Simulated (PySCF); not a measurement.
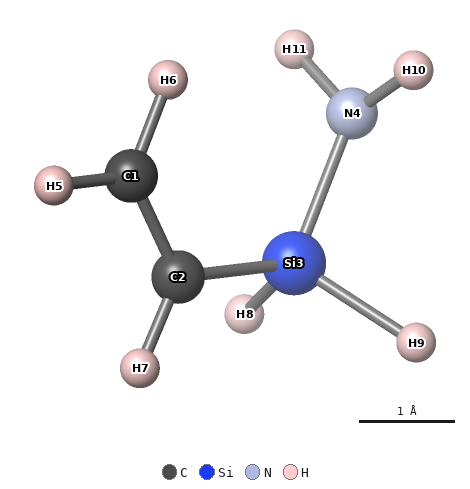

*The structure as given in the input (ball-and-stick view, seen at a tilt; atoms are numbered from 1 in the order of the input).*

Geometry relaxation, with input and output: C2H7NSi (charge +1) (part 1 of 2)

C2H7NSi, charge +1, multiplicity 2, computed with HF/3-21G, UHF (PySCF 2.14.0).

The atoms were displaced at random from an optimised geometry. The geometry is that of the parent species in another charge or spin state. Figures and captions count atoms from 1; the log counts them from 0 in places.

The input (calc.py)
```python
import numpy
from pyscf import gto, scf, symm
from pyscf.hessian import thermo
from pyscf.geomopt.geometric_solver import kernel as optimise

mol = gto.M(
    atom='''
C     -0.659772     1.342226    -0.956414
C      0.132345     1.208305     0.112526
Si     0.567356    -0.416616     0.814435
N      0.030541    -1.796403    -0.059143
H     -0.999172     2.331594    -1.295951
H     -1.027668     0.420586    -1.466490
H      0.453416     2.102204     0.606940
H      0.081975    -0.577226     2.228925
H      2.136663    -0.571864     0.837499
H      0.445576    -2.082568    -0.917851
H     -0.995798    -2.109684     0.061515
''',
    charge=1,
    spin=1,
    max_memory=1860,
    verbose=3,
    basis='3-21g',
)

hf = scf.UHF(mol)
hf.conv_tol = 1e-10
hf = hf.newton()
converged, mol_eq = optimise(hf, maxsteps=80)
print('converged:', converged)
print(mol_eq.tostring())

hf.reset(mol_eq)
mol = mol_eq
hf.kernel()
etot = hf.e_tot
print('E(%s) = %.9f' % ('HF', etot))
hess = hf.Hessian().kernel()
modes = thermo.harmonic_analysis(mol, hess)
print('frequencies (1/cm)', numpy.round(modes['freq_wavenumber'], 1))
symm.geom.TOLERANCE = 1e-3  # for the symmetry number
th = thermo.thermo(hf, modes['freq_au'], 298.15, 101325)
thermo.dump_thermo(mol, th)
```

Launch command:
```bash
OMP_NUM_THREADS=1 python calc.py
```

What the program printed
```
[file] SyntaxWarning: invalid escape sequence '\W'
  S = {(paw_set(r)[0], bool(re.search(r"spin_orbit\W+true|paw_fr", str((r.get("files") or {}).get("input") or "")) or re.search("(?i)spin.orbit\W+(value\W+)?(true|yes)|value\W+spin-orbit", json.dumps(r.get("inputs"), default=str)))) for r in records}

#|     Arguments passed to driver run_optimizer():      |#
customengine              <pyscf.geomopt.geometric_solver.PySCFEngine object>
maxiter                   80
----------------------------------------------------------
Custom engine selected.
Bonds will be generated from interatomic distances less than 1.20 times sum of covalent radii
33 internal coordinates being used (instead of 33 Cartesians)
Internal coordinate system (atoms numbered from 1):
Distance 1-2
Distance 1-5
Distance 1-6
Distance 2-3
Distance 2-7
Distance 3-4
Distance 3-8
Distance 3-9
Distance 4-10
Distance 4-11
Angle 2-1-6
Angle 5-1-6
Angle 1-2-7
Angle 3-2-7
Angle 2-3-4
Angle 2-3-8
Angle 2-3-9
Angle 4-3-8
Angle 4-3-9
Angle 8-3-9
Angle 3-4-11
Angle 10-4-11
Out-of-Plane 1-2-5-6
Out-of-Plane 2-1-3-7
Out-of-Plane 4-3-10-11
Dihedral 5-1-2-3
Dihedral 5-1-2-7
Dihedral 6-1-2-3
Dihedral 6-1-2-7
Dihedral 1-2-3-4
Dihedral 1-2-3-8
Dihedral 1-2-3-9
Dihedral 7-2-3-4
Dihedral 7-2-3-8
Dihedral 7-2-3-9
Dihedral 2-3-4-10
Dihedral 2-3-4-11
Dihedral 8-3-4-10
Dihedral 8-3-4-11
Dihedral 9-3-4-10
Dihedral 9-3-4-11
Translation-X 1-11
Translation-Y 1-11
Translation-Z 1-11
Rotation-A 1-11
Rotation-B 1-11
Rotation-C 1-11
<class 'geometric.internal.Distance'> : 10
<class 'geometric.internal.Angle'> : 12
<class 'geometric.internal.OutOfPlane'> : 3
<class 'geometric.internal.Dihedral'> : 16
<class 'geometric.internal.TranslationX'> : 1
<class 'geometric.internal.TranslationY'> : 1
<class 'geometric.internal.TranslationZ'> : 1
<class 'geometric.internal.RotationA'> : 1
<class 'geometric.internal.RotationB'> : 1
<class 'geometric.internal.RotationC'> : 1
> ===== Optimization Info: ====
> Job type: Energy minimization
> Maximum number of optimization cycles: 80
> Initial / maximum trust radius (Angstrom): 0.100 / 0.300
> Convergence Criteria:
> Will converge when all 5 criteria are reached:
>  |Delta-E| < 1.00e-06
>  RMS-Grad  < 3.00e-04
>  Max-Grad  < 4.50e-04
>  RMS-Disp  < 1.20e-03
>  Max-Disp  < 1.80e-03
> === End Optimization Info ===

Geometry optimization cycle 1
Cartesian coordinates (Angstrom)
 Atom        New coordinates             dX        dY        dZ
   C  -0.659772   1.342226  -0.956414    0.000000  0.000000  0.000000
   C   0.132345   1.208305   0.112526    0.000000  0.000000  0.000000
  Si   0.567356  -0.416616   0.814435    0.000000  0.000000  0.000000
   N   0.030541  -1.796403  -0.059143    0.000000  0.000000  0.000000
   H  -0.999172   2.331594  -1.295951    0.000000  0.000000  0.000000
   H  -1.027668   0.420586  -1.466490    0.000000  0.000000  0.000000
   H   0.453416   2.102204   0.606940    0.000000  0.000000  0.000000
   H   0.081975  -0.577226   2.228925    0.000000  0.000000  0.000000
   H   2.136663  -0.571864   0.837499    0.000000  0.000000  0.000000
   H   0.445576  -2.082568  -0.917851    0.000000  0.000000  0.000000
   H  -0.995798  -2.109684   0.061515    0.000000  0.000000  0.000000

WARN: Mole.unit (angstrom) is changed to Bohr

WARN: HOMO -0.267574432999666 >= LUMO -0.267574432999666

converged SCF energy = -420.605754929218  <S^2> = 0.82840307  2S+1 = 2.0769238
--------------- SecondOrderUHF_Scanner gradients ---------------
         x                y                z
0 C     0.0078121189     0.0091858684     0.0010980378
1 C     0.0299387478    -0.0144290140     0.0335618640
2 Si    -0.0949065617    -0.0600443824    -0.0969484887
3 N     0.0921190796     0.0451427181     0.0337924747
4 H    -0.0061540915     0.0206431472     0.0006729345
5 H    -0.0028040683    -0.0299553897    -0.0028675864
6 H    -0.0063983508     0.0016259797    -0.0071550742
7 H     0.0020904932     0.0051150032     0.0139083445
8 H     0.0308642430     0.0031116455     0.0032518407
9 H    -0.0111986069     0.0178183650     0.0161899222
10 H    -0.0413630032     0.0017860591     0.0044957310
----------------------------------------------
cycle 1: E = -420.605754929  dE = -420.606  norm(grad) = 0.202888
Step    0 : Gradient = 6.117e-02/1.484e-01 (rms/max) Energy = -420.6057549292
Hessian Eigenvalues: 2.30000e-02 2.30000e-02 2.30000e-02 ... 3.71284e-01 4.83928e-01 5.78432e-01

Geometry optimization cycle 2
Cartesian coordinates (Angstrom)
 Atom        New coordinates             dX        dY        dZ
   C  -0.687445   1.411694  -0.990933   -0.027673  0.069468 -0.034519
   C   0.091900   1.184512   0.070336   -0.040445 -0.023793 -0.042190
  Si   0.604381  -0.409316   0.864171    0.037025  0.007300  0.049736
   N   0.042166  -1.866878  -0.041820    0.011625 -0.070475  0.017323
   H  -0.965752   2.417307  -1.271768    0.033420  0.085713  0.024183
   H  -1.100160   0.585444  -1.568842   -0.072492  0.164858 -0.102352
   H   0.428118   2.065769   0.584457   -0.025298 -0.036435 -0.022483
   H   0.120330  -0.572359   2.261715    0.038355  0.004867  0.032790
   H   2.129639  -0.558521   0.878674   -0.007024  0.013343  0.041175
   H   0.441967  -2.208372  -0.908033   -0.003609 -0.125804  0.009818
   H  -0.939683  -2.198726   0.088034    0.056115 -0.089042  0.026519
converged SCF energy = -420.630320363657  <S^2> = 0.81990815  2S+1 = 2.0687273
--------------- SecondOrderUHF_Scanner gradients ---------------
         x                y                z
0 C     0.0001601462     0.0161573212    -0.0063966855
1 C     0.0207226575    -0.0127837655     0.0202180714
2 Si    -0.0572030513    -0.0342682944    -0.0455443331
3 N     0.0496367750     0.0178926213     0.0238220194
4 H    -0.0028674510     0.0071592650     0.0024603100
5 H    -0.0013418163    -0.0127011484    -0.0008808694
6 H    -0.0062580626     0.0016159133    -0.0072209843
7 H     0.0042434497     0.0045210218     0.0092877299
8 H     0.0204725194     0.0025296777     0.0036668919
9 H    -0.0083934379     0.0069048700     0.0012986143
10 H    -0.0191717287     0.0029725178    -0.0007107646
----------------------------------------------
cycle 2: E = -420.630320364  dE = -0.0245654  norm(grad) = 0.11207
Step    1 : Displace = 9.849e-02/2.071e-01 (rms/max) Trust = 1.000e-01 (=) Grad = 3.379e-02/8.075e-02 (rms/max) E (change) = -420.6303203637 (-2.457e-02) Quality = 0.944
Hessian Eigenvalues: 2.29977e-02 2.30000e-02 2.30033e-02 ... 3.76786e-01 4.86433e-01 5.84834e-01

Geometry optimization cycle 3
Cartesian coordinates (Angstrom)
 Atom        New coordinates             dX        dY        dZ
   C  -0.669443   1.287046  -0.945127    0.018002 -0.124649  0.045806
   C   0.126504   1.253089   0.114057    0.034605  0.068576  0.043722
  Si   0.662102  -0.345339   0.920152    0.057720  0.063977  0.055981
   N  -0.040021  -1.772824  -0.109838   -0.082187  0.094054 -0.068018
   H  -0.994035   2.222714  -1.339724   -0.028284 -0.194593 -0.067956
   H  -1.032033   0.417696  -1.444562    0.068127 -0.167748  0.124280
   H   0.468048   2.151563   0.611901    0.039930  0.085795  0.027445
   H   0.135864  -0.593224   2.265731    0.015534 -0.020865  0.004015
   H   2.100345  -0.589427   0.892790   -0.029295 -0.030906  0.014115
   H   0.394781  -2.070808  -0.989176   -0.047185  0.137563 -0.081143
   H  -0.986650  -2.109931  -0.010212   -0.046967  0.088795 -0.098246
converged SCF energy = -420.641258519208  <S^2> = 0.77957327  2S+1 = 2.0293578
--------------- SecondOrderUHF_Scanner gradients ---------------
         x                y                z
0 C    -0.0058100918    -0.0127669093    -0.0084989361
1 C     0.0073990199     0.0107528258     0.0022923386
2 Si    -0.0152920459    -0.0116542334    -0.0203726940
3 N    -0.0001693143    -0.0092364048     0.0186951125
4 H     0.0022878266    -0.0036102857     0.0054434566
5 H     0.0024270781     0.0040642959     0.0031981098
6 H     0.0026884862     0.0020124043     0.0056423511
7 H     0.0048358880     0.0033432175     0.0007682001
8 H    -0.0039656002     0.0047746576     0.0037239922
9 H    -0.0008378588     0.0040959520    -0.0063761515
10 H     0.0064366121     0.0082244801    -0.0045157791
----------------------------------------------
cycle 3: E = -420.641258519  dE = -0.0109382  norm(grad) = 0.0454198
Step    2 : Displace = 1.375e-01/2.202e-01 (rms/max) Trust = 1.414e-01 (+) Grad = 1.369e-02/2.801e-02 (rms/max) E (change) = -420.6412585192 (-1.094e-02) Quality = 0.786
Hessian Eigenvalues: 2.29824e-02 2.30002e-02 2.30023e-02 ... 3.98714e-01 4.87658e-01 5.86371e-01

Geometry optimization cycle 4
Cartesian coordinates (Angstrom)
 Atom        New coordinates             dX        dY        dZ
   C  -0.694031   1.351667  -0.955737   -0.024589  0.064622 -0.010610
   C   0.083383   1.219409   0.102106   -0.043122 -0.033679 -0.011951
  Si   0.704793  -0.332112   0.956058    0.042691  0.013227  0.035906
   N  -0.037551  -1.755617  -0.106132    0.002470  0.017207  0.003706
   H  -0.970248   2.299790  -1.379473    0.023787  0.077076 -0.039749
   H  -1.088691   0.512499  -1.494827   -0.056658  0.094803 -0.050265
   H   0.443572   2.109272   0.593811   -0.024476 -0.042291 -0.018090
   H   0.117826  -0.643341   2.262872   -0.018038 -0.050117 -0.002859
   H   2.130290  -0.624457   0.877771    0.029946 -0.035031 -0.015018
   H   0.431688  -2.119434  -0.936915    0.036907 -0.048626  0.052261
   H  -0.955567  -2.167122   0.046457    0.031083 -0.057191  0.056669
converged SCF energy = -420.645120863802  <S^2> = 0.77210605  2S+1 = 2.0219852
--------------- SecondOrderUHF_Scanner gradients ---------------
         x                y                z
0 C     0.0010985766     0.0070178019     0.0068644471
1 C    -0.0054712917    -0.0063981429    -0.0077834168
2 Si     0.0089241731    -0.0023621059     0.0013283642
3 N    -0.0020798307    -0.0003951783     0.0054073094
4 H    -0.0017942319    -0.0014044792    -0.0055812816
5 H     0.0011236008     0.0022050666     0.0006952811
6 H     0.0003517783    -0.0022089527     0.0015906972
7 H     0.0003211180    -0.0000650950    -0.0010557121
8 H    -0.0041389930     0.0006591180     0.0015546261
9 H     0.0008790042     0.0014415011    -0.0016595180
10 H     0.0007860963     0.0015104665    -0.0013607965
----------------------------------------------
cycle 4: E = -420.645120864  dE = -0.00386234  norm(grad) = 0.0207793
Step    3 : Displace = 7.151e-02/1.213e-01 (rms/max) Trust = 2.000e-01 (+) Grad = 6.265e-03/1.147e-02 (rms/max) E (change) = -420.6451208638 (-3.862e-03) Quality = 0.762
Hessian Eigenvalues: 2.05869e-02 2.30008e-02 2.30039e-02 ... 4.71324e-01 4.87086e-01 5.87504e-01

Geometry optimization cycle 5
Cartesian coordinates (Angstrom)
 Atom        New coordinates             dX        dY        dZ
   C  -0.684279   1.324334  -0.956543    0.009753 -0.027333 -0.000806
   C   0.086191   1.244128   0.112807    0.002808  0.024719  0.010702
  Si   0.692221  -0.317125   0.955978   -0.012571  0.014986 -0.000079
   N  -0.037894  -1.738953  -0.128530   -0.000342  0.016664 -0.022398
   H  -0.944392   2.299404  -1.326472    0.025856 -0.000386  0.053001
   H  -1.082991   0.485634  -1.504354    0.005700 -0.026865 -0.009527
   H   0.432045   2.153828   0.576239   -0.011527  0.044555 -0.017572
   H   0.095794  -0.648291   2.258096   -0.022032 -0.004950 -0.004776
   H   2.131799  -0.624807   0.858370    0.001509 -0.000349 -0.019401
   H   0.420896  -2.152503  -0.938826   -0.010792 -0.033069 -0.001912
   H  -0.943928  -2.175094   0.059225    0.011639 -0.007972  0.012768
converged SCF energy = -420.645789165124  <S^2> = 0.76922495  2S+1 = 2.0191334
--------------- SecondOrderUHF_Scanner gradients ---------------
         x                y                z
0 C     0.0009569509    -0.0056689575     0.0014733467
1 C    -0.0043591137     0.0051889265    -0.0043723660
2 Si    -0.0014420584    -0.0007285732     0.0015641550
3 N     0.0051255286     0.0043541416    -0.0001888932
4 H     0.0026764051     0.0028186946     0.0035500873
5 H    -0.0017779499    -0.0023303060    -0.0027099299
6 H     0.0010569522    -0.0004718368     0.0008311215
7 H    -0.0005878157     0.0003060700     0.0005028653
8 H     0.0026331107    -0.0006749983    -0.0004654169
9 H    -0.0022852191    -0.0011637519     0.0002729012
10 H    -0.0019967906    -0.0016294091    -0.0004578709
----------------------------------------------
cycle 5: E = -420.645789165  dE = -0.000668301  norm(grad) = 0.0147671
Step    4 : Displace = 3.299e-02/5.933e-02 (rms/max) Trust = 2.828e-01 (+) Grad = 4.452e-03/8.065e-03 (rms/max) E (change) = -420.6457891651 (-6.683e-04) Quality = 0.519
Hessian Eigenvalues: 1.96234e-02 2.30005e-02 2.30012e-02 ... 4.76419e-01 4.87893e-01 6.04120e-01

Geometry optimization cycle 6
Cartesian coordinates (Angstrom)
 Atom        New coordinates             dX        dY        dZ
   C  -0.669549   1.328379  -0.942331    0.014730  0.004045  0.014212
   C   0.104531   1.265105   0.128853    0.018340  0.020976  0.016046
  Si   0.684180  -0.315391   0.951444   -0.008042  0.001735 -0.004534
   N  -0.052199  -1.732132  -0.140693   -0.014305  0.006821 -0.012163
   H  -0.982176   2.262822  -1.367621   -0.037784 -0.036581 -0.041149
   H  -1.046419   0.458956  -1.448958    0.036572 -0.026679  0.055396
   H   0.447776   2.178983   0.585582    0.015731  0.025155  0.009343
   H   0.093519  -0.654003   2.253760   -0.002274 -0.005712 -0.004336
   H   2.118601  -0.633753   0.849299   -0.013198 -0.008946 -0.009072
   H   0.421848  -2.136649  -0.947593    0.000952  0.015854 -0.008766
   H  -0.954651  -2.171762   0.044249   -0.010723  0.003332 -0.014975
converged SCF energy = -420.646136499974  <S^2> = 0.77041106  2S+1 = 2.020308
--------------- SecondOrderUHF_Scanner gradients ---------------
         x                y                z
0 C     0.0017106918     0.0007200038    -0.0000744221
1 C     0.0000691279     0.0004699836     0.0011097068
2 Si    -0.0028499189    -0.0014317958    -0.0005555057
3 N     0.0019438389     0.0013299332    -0.0001745674
4 H    -0.0016046601    -0.0007566236    -0.0008454380
5 H     0.0001132791    -0.0000464136     0.0003961318
6 H     0.0005246276     0.0003977951     0.0000630085
7 H    -0.0000836874     0.0003379529     0.0005592493
8 H     0.0016365638    -0.0000583382    -0.0003380196
9 H    -0.0007569960    -0.0005066417    -0.0000522719
10 H    -0.0007028667    -0.0004558557    -0.0000878718
----------------------------------------------
cycle 6: E = -420.6461365  dE = -0.000347335  norm(grad) = 0.00549631
Step    5 : Displace = 3.512e-02/7.157e-02 (rms/max) Trust = 2.828e-01 (=) Grad = 1.657e-03/3.237e-03 (rms/max) E (change) = -420.6461365000 (-3.473e-04) Quality = 0.634
Hessian Eigenvalues: 1.98263e-02 2.30001e-02 2.30028e-02 ... 4.65750e-01 4.86475e-01 5.94276e-01

Geometry optimization cycle 7
Cartesian coordinates (Angstrom)
 Atom        New coordinates             dX        dY        dZ
   C  -0.680187   1.340074  -0.949674   -0.010638  0.011695 -0.007343
   C   0.097363   1.252855   0.117065   -0.007169 -0.012250 -0.011788
  Si   0.685264  -0.318570   0.948766    0.001085 -0.003179 -0.002678
   N  -0.049649  -1.749020  -0.126954    0.002550 -0.016887  0.013739
   H  -0.962023   2.293038  -1.354253    0.020153  0.030216  0.013368
   H  -1.074273   0.489244  -1.473163   -0.027854  0.030288 -0.024205
   H   0.443208   2.163357   0.577740   -0.004568 -0.015626 -0.007842
   H   0.097901  -0.652660   2.252091    0.004381  0.001343 -0.001668
   H   2.113868  -0.632912   0.849813   -0.004733  0.000840  0.000515
   H   0.442442  -2.141005  -0.929542    0.020594 -0.004355  0.018051
   H  -0.948450  -2.193847   0.054102    0.006201 -0.022085  0.009852
converged SCF energy = -420.646226922832  <S^2> = 0.77098519  2S+1 = 2.0208762
--------------- SecondOrderUHF_Scanner gradients ---------------
         x                y                z
0 C    -0.0002052411     0.0003574217    -0.0001823368
1 C     0.0000043038    -0.0001944748    -0.0000811204
2 Si     0.0016563362    -0.0008781849    -0.0002808348
3 N    -0.0014820737    -0.0009797593     0.0004429551
4 H     0.0001117102    -0.0001451168    -0.0000362552
5 H     0.0000634938     0.0003356334     0.0001665759
6 H    -0.0003524694    -0.0000311580    -0.0002175588
7 H     0.0000331661    -0.0000362451    -0.0002141638
8 H    -0.0009517514     0.0002903248     0.0001814403
9 H     0.0011037340     0.0008276715    -0.0000476993
10 H     0.0000187915     0.0004538874     0.0002689977
----------------------------------------------
cycle 7: E = -420.646226923  dE = -9.04229e-05  norm(grad) = 0.00328651
Step    6 : Displace = 2.465e-02/4.788e-02 (rms/max) Trust = 2.828e-01 (=) Grad = 9.909e-04/1.896e-03 (rms/max) E (change) = -420.6462269228 (-9.042e-05) Quality = 0.624
Hessian Eigenvalues: 2.00479e-02 2.29657e-02 2.30007e-02 ... 4.62470e-01 4.87881e-01 5.93948e-01
```

Run time: the PySCF run behind this (11 atoms in its input) took 38 s of wall time on one thread of Arm Neoverse N1. The host was shared, so the time is rough.
